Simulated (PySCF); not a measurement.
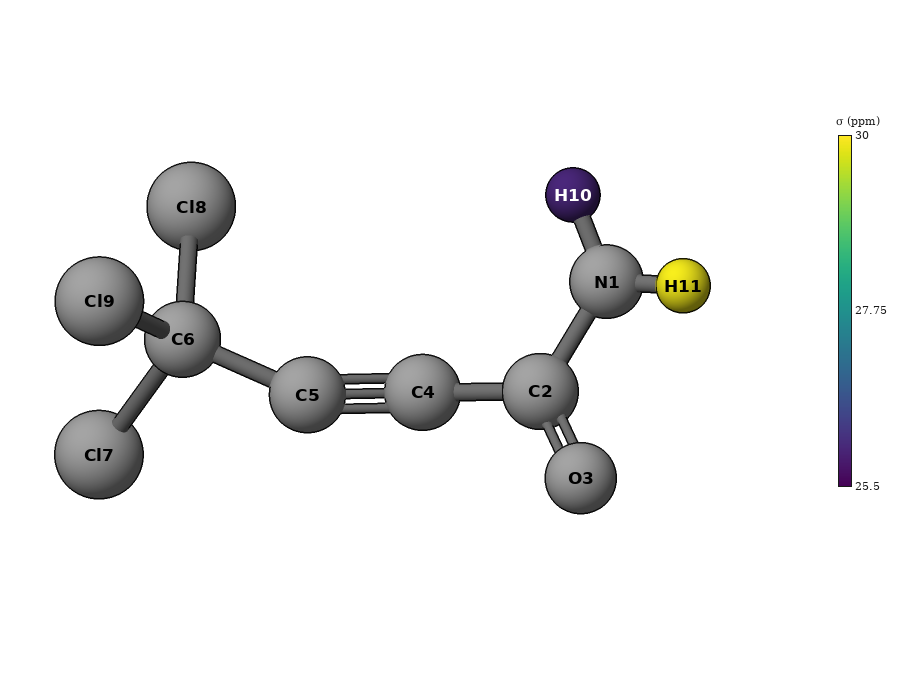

Atoms are coloured by their isotropic NMR shieldings (H only, the others grey). Geometry: a frame of a GFN2-xTB molecular-dynamics simulation, not a minimum. Method: GIAO PBE0/pcSseg-1 NMR shielding, non-relativistic, gas phase (PySCF 2.14.0).

List the isotropic NMR shieldings of the H atoms.

```
atom  σ (ppm)
 H10    25.98
 H11    29.88
```

Cost: the PBE0/pcSseg-1 NMR shielding run behind this (11 atoms in its input) took 86 s of wall time on one thread (processor not recorded).
